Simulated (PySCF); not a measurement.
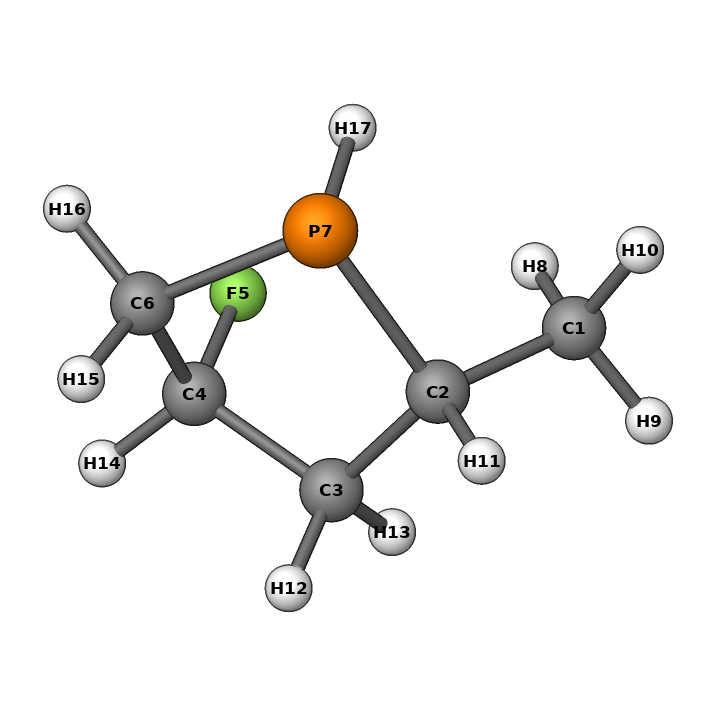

The questions are on isotropic NMR shieldings of the C atoms. The computed structure is the end point of a GFN2-xTB optimisation. No frequency run is at hand to confirm it as a minimum. Method: GIAO PBE0/pcSseg-1 NMR shielding, non-relativistic, gas phase (PySCF 2.14.0).

Question: Which C atom is the most shielded (lowest chemical shift)?

Answer: C1 (160.2 ppm).

Question: Which C atom is the least shielded (highest chemical shift)?

Answer: C4 (86.2 ppm).

Question: How wide is the range of C shifts?

Answer: 74.0 ppm.

Give the isotropic NMR shieldings of the C atoms atom by atom.

```
atom  σ (ppm)
  C1    160.2
  C2    154.5
  C3    140.6
  C4     86.2
  C6    151.7
```

The geometry is semi-empirical. Around P such bond lengths and angles can be off by a tenth of an ångström or more and by several degrees, and values that hang on the shape move with them.

Run time: the PBE0/pcSseg-1 NMR shielding run behind this (17 atoms in its input) needed 37 s (wall time) on one thread (processor not recorded).
